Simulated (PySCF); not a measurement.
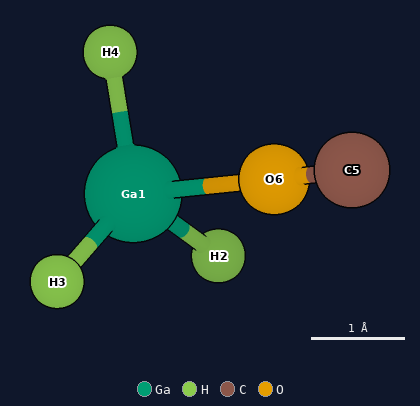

**Figure 1.** The input geometry (ball-and-stick view, seen at a tilt; atoms are numbered from 1 in the order of the input). Sticks mark near contacts. Bond lengths as drawn: C–O 1.14 Å, Ga–H 1.55 to 1.57 Å and Ga–O 2.02 Å.

# CH₃GaO: geometry relaxation

System: CH₃GaO.
Method: PBE0-D3(BJ)/def2-TZVPD geometry optimisation, gas phase (PySCF 2.14.0).

**Input**
```
{"job": {"xc": "PBE0", "basis": "def2-TZVPD", "d3": "d3bj", "grid": 3, "kind": "geom", "shake": 0.01}, "charge": 0, "multiplicity": 1, "parts": [{"atoms": "0-3", "charge": 0, "multiplicity": 1}, {"atoms": "4-5", "charge": 0, "multiplicity": 1}]}
Ga    -0.012609    -0.104224    -0.121201
H     -0.308796     1.144461    -1.031975
H     -1.234722    -0.969195     0.327685
H      1.404031    -0.280383     0.491955
C      0.605919    -1.957615    -2.602958
O      0.379422    -1.280202    -1.719883
```

The first line tells a small driver script what to run in PySCF; the rest is the geometry in Å.

Run on 1 CPU thread, shared host.

Launch command:
```bash
OMP_NUM_THREADS=1 python <driver script> task.json out
```

**Output**
```
step   0  E = -2039.58529161  max force = 0.038464
step   1  E = -2039.59384664  max force = 0.009459
step   2  E = -2039.59477454  max force = 0.007866
step   3  E = -2039.59672567  max force = 0.008033
step   4  E = -2039.59719581  max force = 0.002939
step   5  E = -2039.59734449  max force = 0.000415
step   6  E = -2039.59737361  max force = 0.000471
step   7  E = -2039.59737680  max force = 0.000100
optimisation converged
```

**Trajectory as extended XYZ (Å, eV, eV/Å), 8 frames, from step=0 to step=7**
```
6
Properties=species:S:1:pos:R:3:forces:R:3 step=0 energy=-55499.94269
Ga   -0.0126   -0.1042   -0.1212   -0.4719   1.0002   0.8906
H    -0.3088    1.1445   -1.0320    0.0079   0.0894   0.1019
H    -1.2347   -0.9692    0.3277   -0.0560  -0.0432   0.1736
H     1.4040   -0.2804    0.4920    0.1646  -0.0055   0.1982
C     0.6059   -1.9576   -2.6030   -0.1629   0.4841   0.6135
O     0.3794   -1.2802   -1.7199    0.5183  -1.5250  -1.9779
6
Properties=species:S:1:pos:R:3:forces:R:3 step=1 energy=-55500.17548
Ga   -0.0335   -0.0618   -0.0850   -0.1770   0.4603   0.4864
H    -0.3181    1.2046   -0.9775    0.0202  -0.0622   0.0203
H    -1.2456   -0.9400    0.3982    0.0608  -0.0044  -0.0185
H     1.3903   -0.2449    0.5537   -0.0269  -0.0350  -0.0230
C     0.6337   -2.0390   -2.7086    0.0702  -0.2079  -0.2774
O     0.4063   -1.3659   -1.8372    0.0527  -0.1507  -0.1877
6
Properties=species:S:1:pos:R:3:forces:R:3 step=2 energy=-55500.20073
Ga   -0.0426   -0.0464   -0.0719   -0.0993   0.3427   0.4045
H    -0.3134    1.2127   -0.9704   -0.0126  -0.0199  -0.0076
H    -1.2401   -0.9393    0.4092    0.0048  -0.0074  -0.0161
H     1.3810   -0.2407    0.5589    0.0087  -0.0272  -0.0060
C     0.6389   -2.0545   -2.7273   -0.0005   0.0022  -0.0035
O     0.4093   -1.3790   -1.8549    0.0990  -0.2904  -0.3714
6
Properties=species:S:1:pos:R:3:forces:R:3 step=3 energy=-55500.25383
Ga   -0.0552    0.0029   -0.0183    0.0173   0.0718   0.1840
H    -0.3321    1.2378   -0.9373    0.0013   0.0528  -0.0414
H    -1.2431   -0.9090    0.4375   -0.0438  -0.0326   0.0134
H     1.3748   -0.2300    0.5866   -0.0090   0.0141  -0.0137
C     0.6592   -2.1132   -2.7990   -0.0711   0.2116   0.2707
O     0.4297   -1.4356   -1.9258    0.1052  -0.3177  -0.4131
6
Properties=species:S:1:pos:R:3:forces:R:3 step=4 energy=-55500.26662
Ga   -0.0635    0.0285    0.0123   -0.0159  -0.0009   0.0625
H    -0.3346    1.2579   -0.9219    0.0007   0.0108   0.0020
H    -1.2474   -0.8992    0.4591   -0.0135   0.0156  -0.0012
H     1.3686   -0.2190    0.6016    0.0145   0.0226   0.0038
C     0.6695   -2.1455   -2.8395   -0.0217   0.0659   0.0841
O     0.4406   -1.4697   -1.9679    0.0358  -0.1140  -0.1511
6
Properties=species:S:1:pos:R:3:forces:R:3 step=5 energy=-55500.27067
Ga   -0.0669    0.0440    0.0347   -0.0111  -0.0208   0.0214
H    -0.3411    1.2694   -0.9042    0.0101   0.0121  -0.0002
H    -1.2543   -0.8829    0.4739   -0.0036   0.0064   0.0047
H     1.3682   -0.2062    0.6168    0.0010   0.0191  -0.0006
C     0.6775   -2.1728   -2.8745    0.0051  -0.0136  -0.0182
O     0.4497   -1.4987   -2.0030   -0.0015  -0.0032  -0.0070
6
Properties=species:S:1:pos:R:3:forces:R:3 step=6 energy=-55500.27146
Ga   -0.0701    0.0510    0.0455   -0.0088  -0.0110   0.0065
H    -0.3400    1.2771   -0.8952    0.0042  -0.0013   0.0019
H    -1.2575   -0.8762    0.4848    0.0011   0.0074  -0.0016
H     1.3660   -0.1960    0.6258    0.0040   0.0086   0.0004
C     0.6812   -2.1881   -2.8946    0.0067  -0.0182  -0.0242
O     0.4536   -1.5148   -2.0226   -0.0072   0.0143   0.0170
6
Properties=species:S:1:pos:R:3:forces:R:3 step=7 energy=-55500.27155
Ga   -0.0709    0.0532    0.0497   -0.0009  -0.0048   0.0035
H    -0.3395    1.2786   -0.8920    0.0023  -0.0002  -0.0017
H    -1.2590   -0.8725    0.4886   -0.0001   0.0014  -0.0003
H     1.3661   -0.1914    0.6297    0.0003   0.0034  -0.0003
C     0.6820   -2.1939   -2.9025    0.0017  -0.0034  -0.0051
O     0.4545   -1.5210   -2.0299   -0.0034   0.0036   0.0040
```

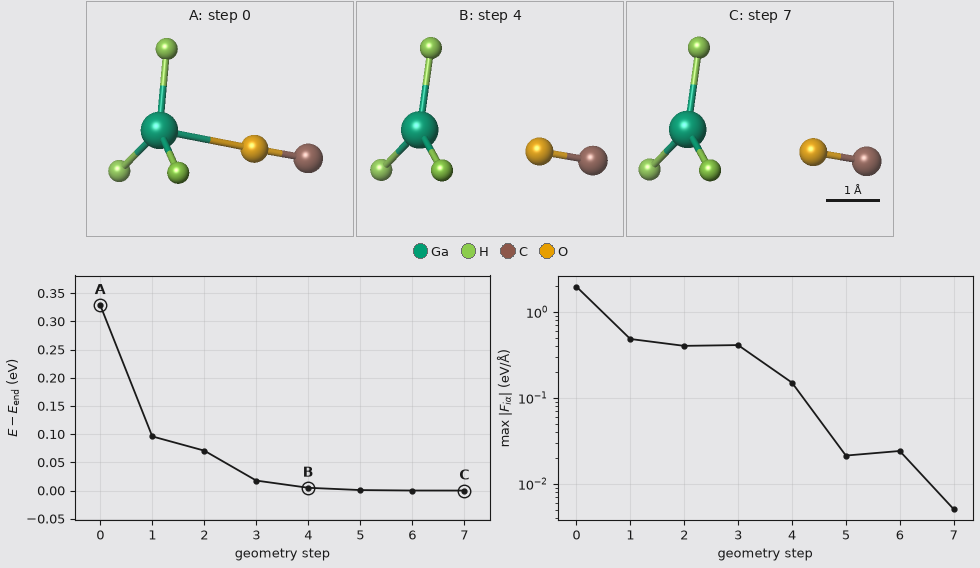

**Figure 2.** Frames of the relaxation (ball-and-stick view, seen at a tilt) above the curves, on which the letters mark them (steps are counted from 0).

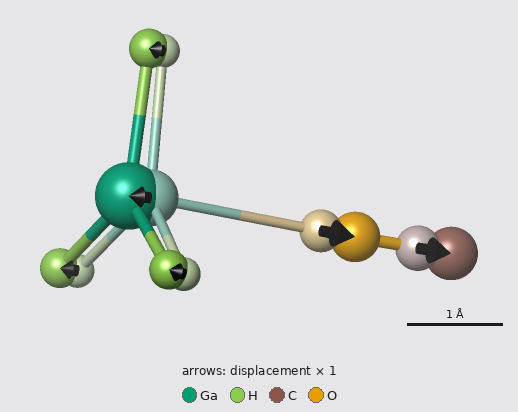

**Figure 3.** Start (faint) and end (solid) with the displacements as black arrows, at true length (ball-and-stick view, seen at a tilt). The two geometries are laid on each other by the best rigid fit. Over 7 geometry steps the energy falls by 0.329 eV. The largest force component goes from 2 to 0.0051 eV/Å. The largest move after the best rigid fit is that of O6, 0.40 Å. By element the largest moves are O 0.40 Å, C 0.39 Å, Ga 0.24 Å, H 0.20 Å. Among the contacts that change: Ga1–O6 2.023 → 2.661 Å, Ga1–H4 1.554 → 1.569 Å, C5–O6 1.136 → 1.125 Å, Ga1–H3 1.563 → 1.569 Å. Bonds break: Ga1–O6 (2.02 → 2.66 Å). Among the angles that change: H2–Ga1–H3 117.3° → 119.9°, H3–Ga1–H4 122.5° → 119.9°. (Atoms are counted from 1 in the order of the input.)

**Summary**

```tsv
quantity	value
outcome	converged
total energy	−2039.597377 hartree
dipole moment	0.65 D
point group	C3v
wall time	1.8 min
peak memory	0.61 GiB
```

Hardware used: one thread of Arm Neoverse N1. The machine was shared with other jobs.
